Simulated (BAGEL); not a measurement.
# C2H4ClF (SMILES CC(F)Cl): HF/STO-3G (density fitting with qzvpp-jkfit)

Aim: the vertical electron affinity of C2H4ClF at HF/STO-3G (density fitting with qzvpp-jkfit), from 2 runs. 

The results are computed with BAGEL 1.2.2.

**1. The molecule**

The species is C2H4ClF (8 atoms), meant as a singlet with charge 0. As SMILES, `CC(F)Cl`. Geometry: relaxed at PBE0-D4/def2-TZVP.

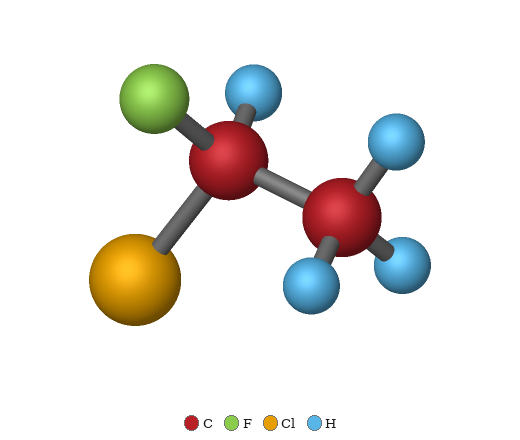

Viewed from a chosen angle; carbon red, fluorine green, chlorine amber, hydrogen blue.

**2. A single-point energy at HF/STO-3G (density fitting with qzvpp-jkfit)**

Contents of input.json:

```json
{ "bagel" : [

{
  "title" : "molecule",
  "basis" : "sto-3g",
  "df_basis" : "qzvpp-jkfit",
  "angstrom" : "true",
  "geometry" : [
    { "atom" : "C", "xyz" : [       0.023800,       0.798000,      -0.063300 ] },
    { "atom" : "C", "xyz" : [      -0.053500,      -0.682200,       0.160900 ] },
    { "atom" : "F", "xyz" : [       1.025400,      -1.104300,       0.878600 ] },
    { "atom" : "Cl", "xyz" : [      -0.081400,      -1.566700,      -1.387100 ] },
    { "atom" : "H", "xyz" : [      -0.846800,       1.140400,      -0.622400 ] },
    { "atom" : "H", "xyz" : [       0.049700,       1.305200,       0.903700 ] },
    { "atom" : "H", "xyz" : [       0.927000,       1.044400,      -0.622300 ] },
    { "atom" : "H", "xyz" : [      -0.952100,      -0.992000,       0.696200 ] }
  ]
},

{ "title" : "hf" },

{ "title" : "print", "file" : "orbitals.molden", "orbitals" : "true" }

]}
```

The run is started by

```
BAGEL_NUM_THREADS=1 BAGEL input.json > input.out
```

Standard output:

```text
* using 1 threads per process

  ===============================================================
  ===============================================================

  *** Geometry ***

  { "atom" : "C", "xyz" : [      0.044975,      1.508001,     -0.119620 ] },
  { "atom" : "C", "xyz" : [     -0.101100,     -1.289171,      0.304057 ] },
  { "atom" : "F", "xyz" : [      1.937725,     -2.086825,      1.660313 ] },
  { "atom" : "Cl", "xyz" : [     -0.153824,     -2.960634,     -2.621239 ] },
  { "atom" : "H", "xyz" : [     -1.600220,      2.155044,     -1.176166 ] },
  { "atom" : "H", "xyz" : [      0.093919,      2.466471,      1.707745 ] },
  { "atom" : "H", "xyz" : [      1.751776,      1.973630,     -1.175977 ] },
  { "atom" : "H", "xyz" : [     -1.799208,     -1.874608,      1.315627 ] },

  Number of auxiliary basis functions:      427

  Since a DF basis is specified, we compute 2- and 3-index integrals:
    o Being stored without compression. Storage requirement is 0.003 GB

  Number of basis functions:       28
  Number of electrons      :       42

    * METHOD: MOLECULE                             0.10

  *** RHF ***

  === Nuclear Repulsion ===
   166.6486461740

      * DIIS with orbital gradients will be used.

  === RHF iteration (sto-3g) ===
      0       -629.63234745          0.02143754           0.01
      1       -629.74502283          0.00688765           0.01
      2       -629.75570540          0.00114791           0.01
      3       -629.75640246          0.00015779           0.01
      4       -629.75641569          0.00003709           0.01
      5       -629.75641636          0.00000557           0.01
      6       -629.75641638          0.00000137           0.01
      7       -629.75641638          0.00000041           0.01
      8       -629.75641638          0.00000014           0.01
      9       -629.75641638          0.00000005           0.01
     10       -629.75641638          0.00000001           0.01
    * SCF iteration converged.

    * Permanent dipole moment:
           (    0.311343,    -0.716402,    -0.554755) a.u.

    * METHOD: HF                                   0.19

    * METHOD: PRINT                                0.00

  ===============================================================
```

It took 0.46 s on 1 thread of Arm Neoverse V2, shared host.

**3. The doublet anion, same level**

Contents of input.json:

```json
{ "bagel": [

{
  "title": "molecule",
  "basis": "sto-3g",
  "df_basis": "qzvpp-jkfit",
  "angstrom": true,
  "geometry": [
    { "atom": "C", "xyz": [    0.023800,    0.798000,   -0.063300 ] },
    { "atom": "C", "xyz": [   -0.053500,   -0.682200,    0.160900 ] },
    { "atom": "F", "xyz": [    1.025400,   -1.104300,    0.878600 ] },
    { "atom": "Cl", "xyz": [   -0.081400,   -1.566700,   -1.387100 ] },
    { "atom": "H", "xyz": [   -0.846800,    1.140400,   -0.622400 ] },
    { "atom": "H", "xyz": [    0.049700,    1.305200,    0.903700 ] },
    { "atom": "H", "xyz": [    0.927000,    1.044400,   -0.622300 ] },
    { "atom": "H", "xyz": [   -0.952100,   -0.992000,    0.696200 ] }
  ]
},
{ "title": "uhf", "charge": -1, "nopen": 1 },
{ "title": "print", "file": "orbitals.molden", "orbitals": true }

]}
```

The run is started by

```
BAGEL_NUM_THREADS=1 BAGEL input.json > input.out
```

Standard output:

```text
* using 1 threads per process

  ===============================================================
  ===============================================================

  *** Geometry ***

  { "atom" : "C", "xyz" : [      0.044975,      1.508001,     -0.119620 ] },
  { "atom" : "C", "xyz" : [     -0.101100,     -1.289171,      0.304057 ] },
  { "atom" : "F", "xyz" : [      1.937725,     -2.086825,      1.660313 ] },
  { "atom" : "Cl", "xyz" : [     -0.153824,     -2.960634,     -2.621239 ] },
  { "atom" : "H", "xyz" : [     -1.600220,      2.155044,     -1.176166 ] },
  { "atom" : "H", "xyz" : [      0.093919,      2.466471,      1.707745 ] },
  { "atom" : "H", "xyz" : [      1.751776,      1.973630,     -1.175977 ] },
  { "atom" : "H", "xyz" : [     -1.799208,     -1.874608,      1.315627 ] },

  Number of auxiliary basis functions:      427

  Since a DF basis is specified, we compute 2- and 3-index integrals:
    o Being stored without compression. Storage requirement is 0.003 GB

  Number of basis functions:       28
  Number of electrons      :       42

    * METHOD: MOLECULE                             0.10

  *** Open-shell HF ***

  === Nuclear Repulsion ===
   166.6486461740

      * DIIS with orbital gradients will be used.

  === UHF iteration (sto-3g) ===
      0       -629.38758932          0.02171420           0.02
      1       -629.43491751          0.00531301           0.02
      2       -629.43963653          0.00174308           0.02
      3       -629.44079063          0.00051805           0.02
      4       -629.44103314          0.00021179           0.02
      5       -629.44114212          0.00009475           0.02
      6       -629.44116851          0.00002295           0.02
      7       -629.44116928          0.00000822           0.02
      8       -629.44116940          0.00000253           0.02
      9       -629.44116942          0.00000082           0.02
     10       -629.44116942          0.00000018           0.02
     11       -629.44116942          0.00000006           0.02
     12       -629.44116942          0.00000003           0.02
     13       -629.44116942          0.00000002           0.02
     14       -629.44116942          0.00000001           0.02
    * SCF iteration converged.

    * S^2 (UHF) is 0.7574

    * Permanent dipole moment:
           (   -0.071308,    -0.877179,    -0.767171) a.u.

    * METHOD: UHF                                  0.41

    * METHOD: PRINT                                0.00

  ===============================================================
```

Run time: 0.68 s. Hardware: 1 thread of Arm Neoverse V2, shared host.

**4. Results**

At HF/STO-3G (density fitting with qzvpp-jkfit):

```
                                         quantity          value
                    singlet C2H4ClF: total energy  -629.75642 Eh
                   singlet C2H4ClF: dipole moment         2.44 D
                     singlet C2H4ClF: HOMO energy      -10.41 eV
                     singlet C2H4ClF: LUMO energy        9.75 eV
                   singlet C2H4ClF: HOMO–LUMO gap       20.16 eV
                      doublet anion: total energy  -629.44117 Eh
                              doublet anion: ⟨S²⟩          0.757
vertical electron affinity (to the doublet anion)      -8.578 eV
```

**Reading.** The anion lies 8.58 eV (828 kJ/mol) above the neutral: the electron isn't bound at this level, and such a value depends on the basis. Without diffuse functions anions come out too high. Hartree–Fock misses the correlation that binds many anions. In a minimal basis such a difference can be off by several eV, whatever the method.
